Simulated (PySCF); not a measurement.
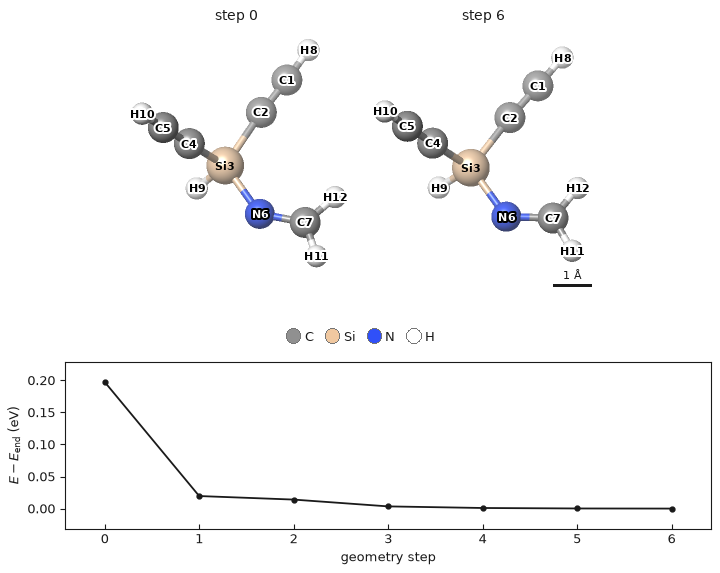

First and last geometry of a relaxation of C5H5NSi, with the history of the run. The picture is a ball-and-stick view, seen at a tilt.

The start comes from GFN2-xTB. Its atoms were then displaced at random by about 0.01 Å.

All numbers below come from PBE0-D3(BJ)/def2-SVP geometry optimisation, gas phase in PySCF. 

**What do the curves and the structures tell?**

It converged. After 6 geometry steps the energy has fallen by 0.197 eV. The largest moves after the best rigid fit, 0.32 Å, are those of H11 and H12. Largest moves by element: H 0.32 Å, C 0.20 Å, Si 0.11 Å, N 0.08 Å. Near-neighbour distances that change, for instance: Si3–H9 1.436 → 1.485 Å, C1–C2 1.185 → 1.218 Å, C7–H11 1.073 → 1.106 Å, C5–H10 1.056 → 1.076 Å. Among the angles between lasting bonds that change: Si3–N6–C7 135.4° → 125.4°, C4–Si3–N6 103.1° → 108.3°, C4–Si3–H9 115.0° → 110.0°. The run took 48 s on 1 thread of Arm Neoverse V1 (shared host).
